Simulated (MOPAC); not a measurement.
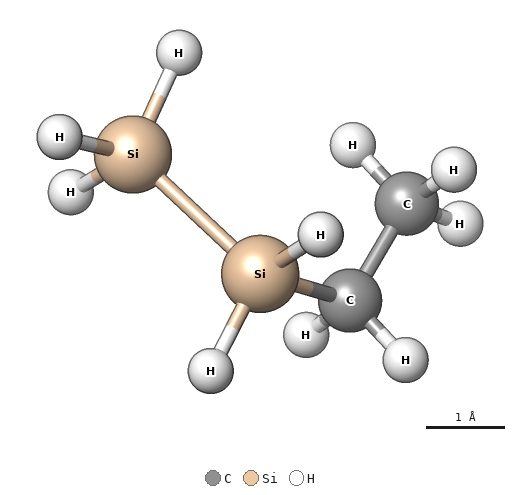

**Figure 1.** The structure as given in the input (ball-and-stick view, seen at a tilt). Bond lengths as drawn: C–C 1.53 Å, C–H 1.08 to 1.11 Å, C–Si 1.90 Å, H–Si 1.48 to 1.51 Å and Si–Si 2.33 Å.

Geometry relaxation, with input and output: C$_{2}$H$_{10}$Si$_{2}$ (part 1 of 4)

- system: C$_{2}$H$_{10}$Si$_{2}$, SMILES CC[SiH2][SiH3]
- method: PM3, closed shell (MOPAC 23.2.5)

The atoms were displaced at random from an optimised geometry.

The input (job.mop):
```
pm3 bonds cycles=300 gnorm=0.02 disp mullik charge=0 aux(precision=6) t=10m threads=1
optimise of C2H10Si2
CC[SiH2][SiH3]
C      0.185225 1     1.684674 1     0.786943 1
C      1.188603 1     0.641805 1     0.280365 1
Si     0.466494 1    -1.110952 1     0.238645 1
Si    -1.385436 1    -1.242014 1    -1.174239 1
H     -0.153647 1     1.459210 1     1.804534 1
H     -0.688566 1     1.760621 1     0.124710 1
H      0.665678 1     2.680572 1     0.830009 1
H      1.542936 1     0.889945 1    -0.703978 1
H      2.083527 1     0.614619 1     0.928703 1
H      0.074485 1    -1.516445 1     1.611460 1
H      1.498012 1    -2.061653 1    -0.220739 1
H     -1.017500 1    -0.819910 1    -2.577123 1
H     -2.492894 1    -0.368119 1    -0.692086 1
H     -1.918434 1    -2.642588 1    -1.245734 1
```

Run as:
```bash
mopac job.mop
```

Output:
```
MOPAC v23.2.5
PM3 CALCULATION RESULTS

 *  PM3        - The PM3 Hamiltonian to be used
 *
 *
 *
 *                 CHARGE ON SYSTEM = 0
 *
 *
 *
 *  THREADS=1  - MULTI-THREADING NOT USED
 *  CYCLES=    - DO A MAXIMUM OF 300 STEPS
 *  GNORM      - EXIT WHEN GRADIENT NORM DROPS BELOW 0.020
 *  AUX        - OUTPUT AUXILIARY INFORMATION
 *  DISP       - PRINT DISPERSION AND HYDROGEN BOND ENERGIES
 *  BONDS      - FINAL BOND-ORDER MATRIX TO BE PRINTED
 *  MULLIK     - THE MULLIKEN ANALYSIS TO BE PERFORMED
pm3 bonds cycles=300 gnorm=0.02 disp mullik charge=0 aux(precision=6) t=10m threads=1
 optimise of C2H10Si2
 CC[SiH2][SiH3]
   ATOM   CHEMICAL          X               Y               Z
  NUMBER   SYMBOL      (ANGSTROMS)     (ANGSTROMS)     (ANGSTROMS)

     1       C          0.18522500  *   1.68467400  *   0.78694300  *
     2       C          1.18860300  *   0.64180500  *   0.28036500  *
     3      Si          0.46649400  *  -1.11095200  *   0.23864500  *
     4      Si         -1.38543600  *  -1.24201400  *  -1.17423900  *
     5       H         -0.15364700  *   1.45921000  *   1.80453400  *
     6       H         -0.68856600  *   1.76062100  *   0.12471000  *
     7       H          0.66567800  *   2.68057200  *   0.83000900  *
     8       H          1.54293600  *   0.88994500  *  -0.70397800  *
     9       H          2.08352700  *   0.61461900  *   0.92870300  *
    10       H          0.07448500  *  -1.51644500  *   1.61146000  *
    11       H          1.49801200  *  -2.06165300  *  -0.22073900  *
    12       H         -1.01750000  *  -0.81991000  *  -2.57712300  *
    13       H         -2.49289400  *  -0.36811900  *  -0.69208600  *
    14       H         -1.91843400  *  -2.64258800  *  -1.24573400  *

          CARTESIAN COORDINATES

    NO.       ATOM           X           Y           Z

     1         C          0.1852      1.6847      0.7869
     2         C          1.1886      0.6418      0.2804
     3        Si          0.4665     -1.1110      0.2386
     4        Si         -1.3854     -1.2420     -1.1742
     5         H         -0.1536      1.4592      1.8045
     6         H         -0.6886      1.7606      0.1247
     7         H          0.6657      2.6806      0.8300
     8         H          1.5429      0.8899     -0.7040
     9         H          2.0835      0.6146      0.9287
    10         H          0.0745     -1.5164      1.6115
    11         H          1.4980     -2.0617     -0.2207
    12         H         -1.0175     -0.8199     -2.5771
    13         H         -2.4929     -0.3681     -0.6921
    14         H         -1.9184     -2.6426     -1.2457

           Empirical Formula: C2 H10 Si2  =    14 atoms

      MOLECULAR POINT GROUP   :   C1

      RHF CALCULATION, NO. OF DOUBLY OCCUPIED LEVELS = 13

          Geometry optimization using EF

          DIAGONAL MATRIX USED AS START HESSIAN
```

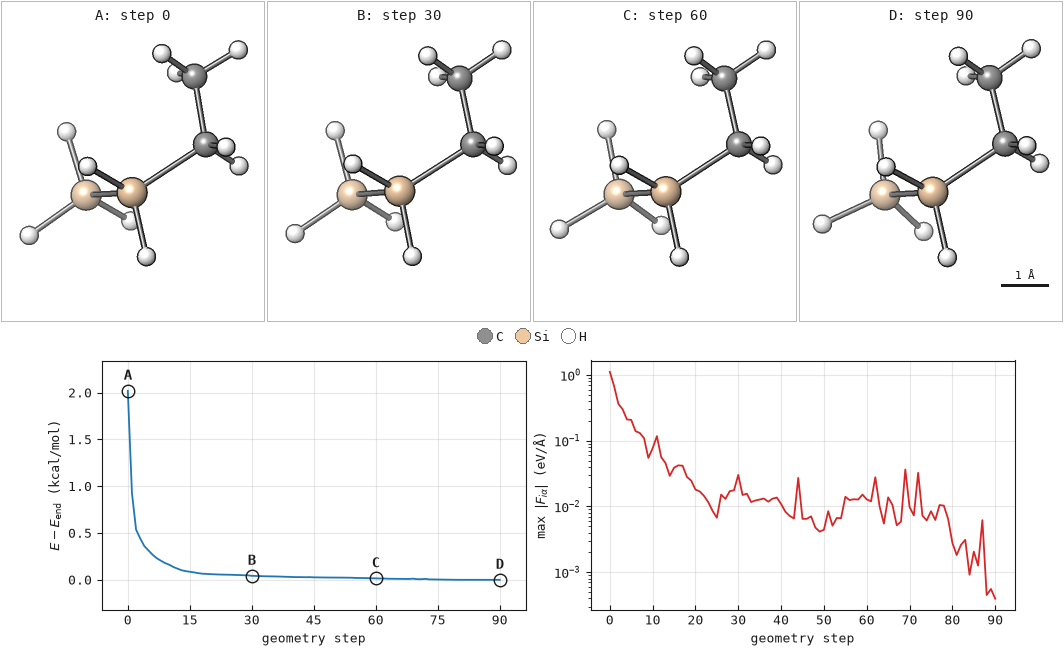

**Figure 2.** Frames of the relaxation (ball-and-stick view, seen at a tilt) above the curves, on which the letters mark them (steps are counted from 0).

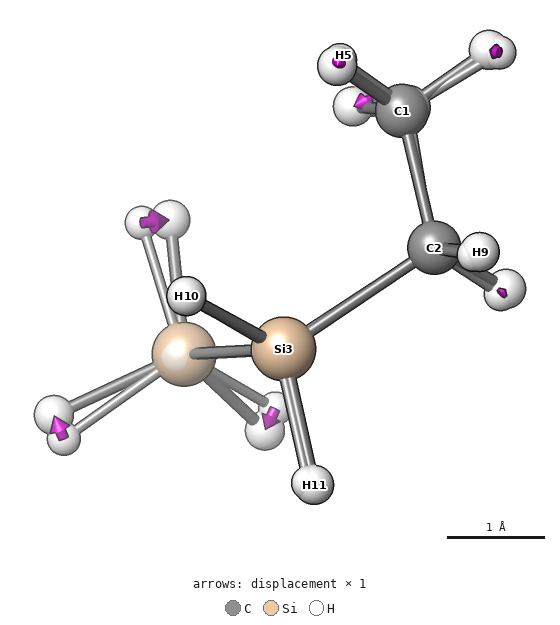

**Figure 3.** Start (faint) and end (solid) with the displacements as pink arrows, at true length (ball-and-stick view, seen at a tilt). The two geometries are laid on each other by the best rigid fit. H13 moves most after the best rigid fit: 0.33 Å. Largest moves by element: H 0.33 Å, C 0.08 Å, Si 0.06 Å. Among the contacts that change: Si3–Si4 2.333 → 2.408 Å, C1–C2 1.533 → 1.500 Å, C2–H8 1.075 → 1.104 Å, Si4–H12 1.511 → 1.488 Å. Among the angles that change: C1–C2–Si3 112.8° → 109.9°, Si4–Si3–H10 109.6° → 107.5°, Si3–C2–H9 107.4° → 109.4°. After 90 geometry steps the energy has fallen by 2.02 kcal/mol. Largest force component: 1.1 eV/Å at the start, 0.0004 eV/Å at the end. (Atoms are counted from 1 in the order of the input.)

```
 CYCLE:     1 TIME:   0.004 TIME LEFT: 10.00M  GRAD.:    57.303 HEAT: -3.223809
 CYCLE:     2 TIME:   0.004 TIME LEFT: 10.00M  GRAD.:    29.006 HEAT: -4.317567
 CYCLE:     3 TIME:   0.004 TIME LEFT: 10.00M  GRAD.:    16.951 HEAT: -4.707279
 CYCLE:     4 TIME:   0.004 TIME LEFT: 10.00M  GRAD.:    14.137 HEAT: -4.801852
 CYCLE:     5 TIME:   0.000 TIME LEFT: 10.00M  GRAD.:    11.782 HEAT: -4.883844
 CYCLE:     6 TIME:   0.004 TIME LEFT: 10.00M  GRAD.:     9.731 HEAT: -4.930459
 CYCLE:     7 TIME:   0.004 TIME LEFT: 10.00M  GRAD.:     6.056 HEAT: -4.976148
 CYCLE:     8 TIME:   0.004 TIME LEFT: 10.00M  GRAD.:     6.727 HEAT: -5.012987
 CYCLE:     9 TIME:   0.000 TIME LEFT: 10.00M  GRAD.:     5.729 HEAT: -5.039883
 CYCLE:    10 TIME:   0.004 TIME LEFT: 10.00M  GRAD.:     3.271 HEAT: -5.064843
 CYCLE:    11 TIME:   0.004 TIME LEFT: 10.00M  GRAD.:     3.976 HEAT: -5.082109
 CYCLE:    12 TIME:   0.004 TIME LEFT: 10.00M  GRAD.:     4.652 HEAT: -5.106446
 CYCLE:    13 TIME:   0.000 TIME LEFT: 10.00M  GRAD.:     3.222 HEAT: -5.124331
 CYCLE:    14 TIME:   0.004 TIME LEFT: 10.00M  GRAD.:     2.330 HEAT: -5.141515
 CYCLE:    15 TIME:   0.000 TIME LEFT: 10.00M  GRAD.:     1.957 HEAT: -5.150939
 CYCLE:    16 TIME:   0.004 TIME LEFT: 10.00M  GRAD.:     2.021 HEAT: -5.157772
 CYCLE:    17 TIME:   0.000 TIME LEFT: 10.00M  GRAD.:     2.213 HEAT: -5.164550
 CYCLE:    18 TIME:   0.004 TIME LEFT: 10.00M  GRAD.:     1.875 HEAT: -5.172170
 CYCLE:    19 TIME:   0.004 TIME LEFT: 10.00M  GRAD.:     1.277 HEAT: -5.178458
 CYCLE:    20 TIME:   0.000 TIME LEFT: 10.00M  GRAD.:     0.991 HEAT: -5.180393
 CYCLE:    21 TIME:   0.004 TIME LEFT: 10.00M  GRAD.:     0.842 HEAT: -5.183568
 CYCLE:    22 TIME:   0.004 TIME LEFT: 10.00M  GRAD.:     0.738 HEAT: -5.185166
 CYCLE:    23 TIME:   0.000 TIME LEFT: 10.00M  GRAD.:     0.736 HEAT: -5.187138
 CYCLE:    24 TIME:   0.004 TIME LEFT: 10.00M  GRAD.:     0.557 HEAT: -5.188315
 CYCLE:    25 TIME:   0.000 TIME LEFT: 10.00M  GRAD.:     0.425 HEAT: -5.189192
 CYCLE:    26 TIME:   0.004 TIME LEFT: 10.00M  GRAD.:     0.412 HEAT: -5.190028
 CYCLE:    27 TIME:   0.004 TIME LEFT: 10.00M  GRAD.:     0.714 HEAT: -5.192039
 CYCLE:    28 TIME:   0.004 TIME LEFT: 10.00M  GRAD.:     0.573 HEAT: -5.192762
 CYCLE:    29 TIME:   0.004 TIME LEFT: 10.00M  GRAD.:     0.682 HEAT: -5.195086
 CYCLE:    30 TIME:   0.004 TIME LEFT: 10.00M  GRAD.:     0.705 HEAT: -5.196337
 CYCLE:    31 TIME:   0.004 TIME LEFT: 10.00M  GRAD.:     1.275 HEAT: -5.201181
 CYCLE:    32 TIME:   0.000 TIME LEFT: 10.00M  GRAD.:     0.718 HEAT: -5.202771
 CYCLE:    33 TIME:   0.004 TIME LEFT: 10.00M  GRAD.:     0.660 HEAT: -5.204311
 CYCLE:    34 TIME:   0.004 TIME LEFT: 10.00M  GRAD.:     0.566 HEAT: -5.205857
 CYCLE:    35 TIME:   0.004 TIME LEFT: 10.00M  GRAD.:     0.519 HEAT: -5.206576
 CYCLE:    36 TIME:   0.000 TIME LEFT: 10.00M  GRAD.:     0.567 HEAT: -5.207289
 CYCLE:    37 TIME:   0.004 TIME LEFT: 10.00M  GRAD.:     0.744 HEAT: -5.208455
 CYCLE:    38 TIME:   0.000 TIME LEFT: 10.00M  GRAD.:     0.746 HEAT: -5.209472
 CYCLE:    39 TIME:   0.004 TIME LEFT: 10.00M  GRAD.:     0.703 HEAT: -5.211254
 CYCLE:    40 TIME:   0.004 TIME LEFT: 10.00M  GRAD.:     0.646 HEAT: -5.212238
 CYCLE:    41 TIME:   0.000 TIME LEFT: 10.00M  GRAD.:     0.693 HEAT: -5.214300
 CYCLE:    42 TIME:   0.004 TIME LEFT: 10.00M  GRAD.:     0.521 HEAT: -5.215075
 CYCLE:    43 TIME:   0.004 TIME LEFT: 10.00M  GRAD.:     0.505 HEAT: -5.215113
 CYCLE:    44 TIME:   0.004 TIME LEFT: 10.00M  GRAD.:     0.389 HEAT: -5.216176
 CYCLE:    45 TIME:   0.000 TIME LEFT: 10.00M  GRAD.:     1.354 HEAT: -5.215296
 CYCLE:    46 TIME:   0.004 TIME LEFT: 10.00M  GRAD.:     0.400 HEAT: -5.217560
 CYCLE:    47 TIME:   0.000 TIME LEFT: 10.00M  GRAD.:     0.360 HEAT: -5.217936
 CYCLE:    48 TIME:   0.004 TIME LEFT: 10.00M  GRAD.:     0.455 HEAT: -5.218642
 CYCLE:    49 TIME:   0.004 TIME LEFT: 10.00M  GRAD.:     0.303 HEAT: -5.219207
 CYCLE:    50 TIME:   0.004 TIME LEFT: 10.00M  GRAD.:     0.275 HEAT: -5.219611
 CYCLE:    51 TIME:   0.000 TIME LEFT: 10.00M  GRAD.:     0.234 HEAT: -5.219854
 CYCLE:    52 TIME:   0.004 TIME LEFT: 10.00M  GRAD.:     0.534 HEAT: -5.220154
 CYCLE:    53 TIME:   0.004 TIME LEFT: 10.00M  GRAD.:     0.355 HEAT: -5.220462
 CYCLE:    54 TIME:   0.000 TIME LEFT: 10.00M  GRAD.:     0.384 HEAT: -5.220932
 CYCLE:    55 TIME:   0.004 TIME LEFT: 10.00M  GRAD.:     0.394 HEAT: -5.221425
 CYCLE:    56 TIME:   0.004 TIME LEFT: 10.00M  GRAD.:     0.811 HEAT: -5.223723
 CYCLE:    57 TIME:   0.004 TIME LEFT: 10.00M  GRAD.:     0.534 HEAT: -5.224318
 CYCLE:    58 TIME:   0.000 TIME LEFT: 10.00M  GRAD.:     0.532 HEAT: -5.225064
 CYCLE:    59 TIME:   0.004 TIME LEFT: 10.00M  GRAD.:     0.664 HEAT: -5.226039
 CYCLE:    60 TIME:   0.000 TIME LEFT: 10.00M  GRAD.:     1.012 HEAT: -5.227276
 CYCLE:    61 TIME:   0.004 TIME LEFT: 10.00M  GRAD.:     0.673 HEAT: -5.228627
 CYCLE:    62 TIME:   0.000 TIME LEFT: 10.00M  GRAD.:     0.572 HEAT: -5.229407
 CYCLE:    63 TIME:   0.004 TIME LEFT: 10.00M  GRAD.:     1.515 HEAT: -5.230254
 CYCLE:    64 TIME:   0.000 TIME LEFT: 10.00M  GRAD.:     0.668 HEAT: -5.232237
 CYCLE:    65 TIME:   0.004 TIME LEFT: 10.00M  GRAD.:     0.422 HEAT: -5.232692
 CYCLE:    66 TIME:   0.004 TIME LEFT: 10.00M  GRAD.:     0.631 HEAT: -5.233518
 CYCLE:    67 TIME:   0.000 TIME LEFT: 10.00M  GRAD.:     0.452 HEAT: -5.233891
 CYCLE:    68 TIME:   0.004 TIME LEFT: 10.00M  GRAD.:     0.340 HEAT: -5.234398
 CYCLE:    69 TIME:   0.004 TIME LEFT: 10.00M  GRAD.:     0.369 HEAT: -5.235052
 CYCLE:    70 TIME:   0.004 TIME LEFT: 10.00M  GRAD.:     1.731 HEAT: -5.231752
 CYCLE:    71 TIME:   0.000 TIME LEFT: 10.00M  GRAD.:     0.462 HEAT: -5.236857
 CYCLE:    72 TIME:   0.004 TIME LEFT: 10.00M  GRAD.:     0.381 HEAT: -5.237380
 CYCLE:    73 TIME:   0.004 TIME LEFT: 10.00M  GRAD.:     1.791 HEAT: -5.234065
 CYCLE:    74 TIME:   0.000 TIME LEFT: 10.00M  GRAD.:     0.499 HEAT: -5.239440
 CYCLE:    75 TIME:   0.004 TIME LEFT: 10.00M  GRAD.:     0.394 HEAT: -5.239781
 CYCLE:    76 TIME:   0.004 TIME LEFT: 10.00M  GRAD.:     0.530 HEAT: -5.240795
 CYCLE:    77 TIME:   0.000 TIME LEFT: 10.00M  GRAD.:     0.331 HEAT: -5.241373
 CYCLE:    78 TIME:   0.004 TIME LEFT: 10.00M  GRAD.:     0.538 HEAT: -5.242119
 CYCLE:    79 TIME:   0.000 TIME LEFT: 10.00M  GRAD.:     0.500 HEAT: -5.242574
 CYCLE:    80 TIME:   0.004 TIME LEFT: 10.00M  GRAD.:     0.412 HEAT: -5.243454
 CYCLE:    81 TIME:   0.000 TIME LEFT: 10.00M  GRAD.:     0.180 HEAT: -5.243888
 CYCLE:    82 TIME:   0.004 TIME LEFT: 10.00M  GRAD.:     0.119 HEAT: -5.243977
 CYCLE:    83 TIME:   0.000 TIME LEFT: 10.00M  GRAD.:     0.144 HEAT: -5.244001
 CYCLE:    84 TIME:   0.004 TIME LEFT: 10.00M  GRAD.:     0.161 HEAT: -5.243970
 CYCLE:    85 TIME:   0.004 TIME LEFT: 10.00M  GRAD.:     0.059 HEAT: -5.244054
 CYCLE:    86 TIME:   0.000 TIME LEFT: 10.00M  GRAD.:     0.101 HEAT: -5.244090
 CYCLE:    87 TIME:   0.004 TIME LEFT: 10.00M  GRAD.:     0.060 HEAT: -5.244110
 CYCLE:    88 TIME:   0.000 TIME LEFT: 10.00M  GRAD.:     0.293 HEAT: -5.243957
 CYCLE:    89 TIME:   0.004 TIME LEFT: 10.00M  GRAD.:     0.032 HEAT: -5.244106
 CYCLE:    90 TIME:   0.000 TIME LEFT: 10.00M  GRAD.:     0.020 HEAT: -5.244111
 CYCLE:    91 TIME:   0.004 TIME LEFT: 10.00M  GRAD.:     0.018 HEAT: -5.244110

     GRADIENT =  0.01834 IS LESS THAN CUTOFF =  0.02000

 -------------------------------------------------------------------------------
 pm3 bonds cycles=300 gnorm=0.02 disp mullik charge=0 aux(precision=6) t=10m threads=1
 optimise of C2H10Si2
 CC[SiH2][SiH3]

     GEOMETRY OPTIMISED USING EIGENVECTOR FOLLOWING (EF).
     SCF FIELD WAS ACHIEVED

                              PM3 CALCULATION

          FINAL HEAT OF FORMATION =         -5.24411 KCAL/MOL =     -21.94136 KJ/MOL

          TOTAL ENERGY            =     -12356.11590 KCAL/MOL = ELECTRONIC ENERGY + CORE-CORE REPULSION
          ENERGY OF ATOMS         =      12350.87179 KCAL/MOL
                              SUM =         -5.24411 KCAL/MOL
          DISPERSION ENERGY       =          0.00000 KCAL/MOL
                              SUM =         -5.24411 KCAL/MOL = FINAL HEAT OF FORMATION

          TOTAL ENERGY            =       -535.81190 EV
          ELECTRONIC ENERGY       =      -1987.45281 EV
          CORE-CORE REPULSION     =       1451.64092 EV
          COSMO AREA              =        149.49 SQUARE ANGSTROMS
          COSMO VOLUME            =        149.11 CUBIC ANGSTROMS

          GRADIENT NORM           =          0.01834          =       0.00490 PER ATOM
          IONIZATION POTENTIAL    =          9.573174 EV
          HOMO LUMO ENERGIES (EV) =         -9.573 -1.194
          NO. OF FILLED LEVELS    =         13
          MOLECULAR WEIGHT        =         90.2720         POINT GROUP:  C1

          MOLECULAR DIMENSIONS (Angstroms)

            Atom       Atom       Distance
            H    14    H     7     6.09397
            H    11    H    13     4.38353
            H    12    H    10     3.82383

          SCF CALCULATIONS        =         98

          WALL-CLOCK TIME         =      0.246 SECONDS
          COMPUTATION TIME        =      0.136 SECONDS

   ATOM   CHEMICAL          X               Y               Z
  NUMBER   SYMBOL      (ANGSTROMS)     (ANGSTROMS)     (ANGSTROMS)

     1       C          0.17552763  *   1.61482242  *   0.81190077  *
     2       C          1.20800585  *   0.65958045  *   0.29017413  *
     3      Si          0.50452901  *  -1.07735862  *   0.24401753  *
     4      Si         -1.41113711  *  -1.22682415  *  -1.20766433  *
     5       H         -0.10280614  *   1.38242458  *   1.84909345  *
     6       H         -0.74565281  *   1.57399295  *   0.21048852  *
     7       H          0.53192519  *   2.65395311  *   0.79610423  *
     8       H          1.54227227  *   0.95710680  *  -0.71888459  *
     9       H          2.11320879  *   0.67303558  *   0.92297828  *
    10       H          0.06979681  *  -1.50657522  *   1.60670837  *
    11       H          1.53028421  *  -2.04337781  *  -0.24813763  *
    12       H         -0.99320236  *  -1.08767096  *  -2.62920602  *
    13       H         -2.37473509  *  -0.13965538  *  -0.87851888  *
    14       H         -2.07610564  *  -2.54472592  *  -1.02280369  *

                             CARTESIAN COORDINATES

   1    C        0.175527627     1.614822425     0.811900770
   2    C        1.208005846     0.659580454     0.290174127
   3   Si        0.504529007    -1.077358623     0.244017528
   4   Si       -1.411137115    -1.226824150    -1.207664332
   5    H       -0.102806139     1.382424585     1.849093449
   6    H       -0.745652807     1.573992950     0.210488521
   7    H        0.531925187     2.653953105     0.796104229
   8    H        1.542272269     0.957106797    -0.718884590
   9    H        2.113208787     0.673035576     0.922978281
  10    H        0.069796805    -1.506575219     1.606708372
  11    H        1.530284207    -2.043377811    -0.248137626
  12    H       -0.993202364    -1.087670957    -2.629206016
  13    H       -2.374735095    -0.139655376    -0.878518876
  14    H       -2.076105640    -2.544725917    -1.022803689

           Empirical Formula: C2 H10 Si2  =    14 atoms

      MOLECULAR POINT GROUP   :   C1

                  EIGENVALUES
 -33.94908 -22.51092 -16.50063 -15.74505 -15.01088 -14.60782 -13.49569 -12.53978
 -11.90082 -11.65885 -10.80285 -10.57383  -9.57317  -1.19443   0.78254   1.28376
   1.60825   1.81716   2.26674   2.37950   4.08654   4.10208   4.30695   4.77323
   4.91381   4.97098

              NET ATOMIC CHARGES AND DIPOLE CONTRIBUTIONS

  ATOM NO.   TYPE          CHARGE      No. of ELECS.   s-Pop       p-Pop
    1          C          -0.093983        4.0940     1.13339     2.96059
    2          C          -0.254135        4.2541     1.17032     3.08381
    3         Si           0.325996        3.6740     1.01137     2.66263
    4         Si           0.310782        3.6892     0.97716     2.71205
    5          H           0.038396        0.9616     0.96160
    6          H           0.044956        0.9550     0.95504
    7          H           0.031003        0.9690     0.96900
    8          H           0.069054        0.9309     0.93095
    9          H           0.069216        0.9308     0.93078
   10          H          -0.104390        1.1044     1.10439
   11          H          -0.108015        1.1080     1.10801
   12          H          -0.110652        1.1107     1.11065
   13          H          -0.109598        1.1096     1.10960
   14          H          -0.108630        1.1086     1.10863
 DIPOLE           X         Y         Z       TOTAL
 POINT-CHG.     0.275     0.274     0.149     0.416
 HYBRID        -0.049     0.110    -0.064     0.136
 SUM            0.226     0.383     0.085     0.453

          ATOMIC ORBITAL ELECTRON POPULATIONS

     Atom    s        px        py        pz
    1  C   1.13339   0.98383   0.97163   1.00513
    2  C   1.17032   1.00537   1.04281   1.03563
    3 Si   1.01137   0.91177   0.84393   0.90693
    4 Si   0.97716   0.92347   0.88332   0.90527
    5  H   0.96160
    6  H   0.95504
    7  H   0.96900
    8  H   0.93095
    9  H   0.93078
   10  H   1.10439
   11  H   1.10801
   12  H   1.11065
   13  H   1.10960
   14  H   1.10863

          BONDING CONTRIBUTION OF EACH M.O.

  1.8497  1.9012  1.9255  1.9980  2.0124  2.0178  2.0418  2.0069  2.0107  2.0055
  1.9587  2.0242  2.0253 -2.0653 -2.0047 -1.9453 -1.9644 -1.9914 -1.9417 -1.9504
 -1.9736 -2.0507 -2.0052 -1.9720 -1.9343 -1.9787

            (VALENCIES)   BOND ORDERS

     1  C     (3.978)     2  C 1.008     5  H 0.986     7  H 0.984     6  H 0.982

     2  C     (3.962)     1  C 1.008     3 Si 0.984     8  H 0.976     9  H 0.971
```
